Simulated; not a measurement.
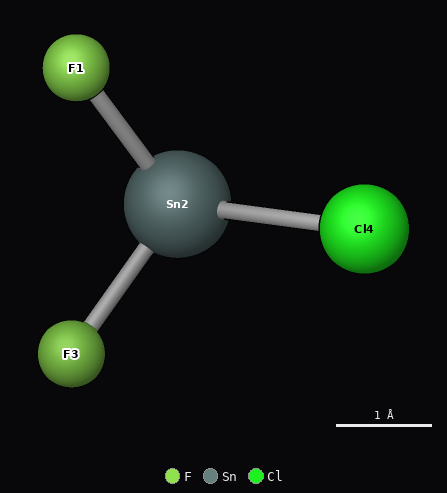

The input geometry (ball-and-stick view, seen at a tilt; atoms are numbered from 1 in the order of the input). Sticks mark near contacts.

## Run report: SnClF₂, single-point calculation

System: SnClF₂, multiplicity 2.
Method: PBE0/def2-SVP, UKS, dispersion D4, core potentials def2-SVP.

The geometry was optimised with B3LYP/def2-SVP.

Input file
```yaml
crystal:
  periodic: [false, false, false]
  atoms:
    - {symbol: F, position_ang: [-0.132627, -0.342207, 1.914792]}
    - {symbol: Sn, position_ang: [-0.013944, -0.060404, -0.010178]}
    - {symbol: F, position_ang: [1.541524, -1.117408, -0.522301]}
    - {symbol: Cl, position_ang: [0.492646, 2.239418, -0.393714]}
basis:
  gaussian: {orbitals: def2-SVP}
magnetization: {spin_polarized: true, initial_magnetization: 1}
hamiltonian: {xc: {name: PBE0}, dispersion: d4}
```

Command:
```bash
dft run in.yaml --threads 1 --pin off --max-ram 3480MiB --events-out events.jsonl --progress --plain --runs-dir runs
```

What the program printed
```
Functional definition: PBE0
  name "PBE0"
  parameter a = 0.25
  parameter kappa = 0.804
  parameter beta = 0.06672455060314922
  exchange = (1 - a)*pbe_x(kappa = kappa, mu = beta*pi^2/3) + a*exact_x
  correlation = pbe_c(beta = beta)
752 factors; integrals over basis functions are off by at most 3.9e-4 eV
mean field evaluation 1: about -23767.5497 eV, gradient 3.5e1 eV
mean field evaluation 2: about -23749.2709 eV, gradient 8.1e1 eV
mean field evaluation 4: about -23772.0500 eV, gradient 3.7e0 eV
mean field evaluation 8: about -23772.1965 eV, gradient 1.4e-1 eV
mean field evaluation 16: about -23772.1966 eV, gradient 2.4e-4 eV
mean field -23772.19660645 eV, -873.6121119133 hartree, gradient 6.2e-5 eV, S^2 0.754502; 0 other end points of the search recorded, 0 dependent functions left out
reference -23772.19663170 eV, -873.6121128412 hartree; 29, 28 occupied and 43, 44 virtual orbitals, 752 factors
Total energy: -23772.27785611 eV, -873.6150977835 hartree
```

Key numbers

```csv
quantity,value
outcome,converged
total energy,−873.615098 hartree
SCF energy,−873.612113 hartree
dispersion energy,−0.002985 hartree
basis functions,72
⟨S²⟩,0.755
SCF solution under orbital rotations,stable
hardware,"1 thread of Intel Xeon @ 2.50GHz (Skylake/Cascade Lake), 128 GiB of memory available, shared host"
wall time,3.9 s
peak memory,0.21 GiB
```
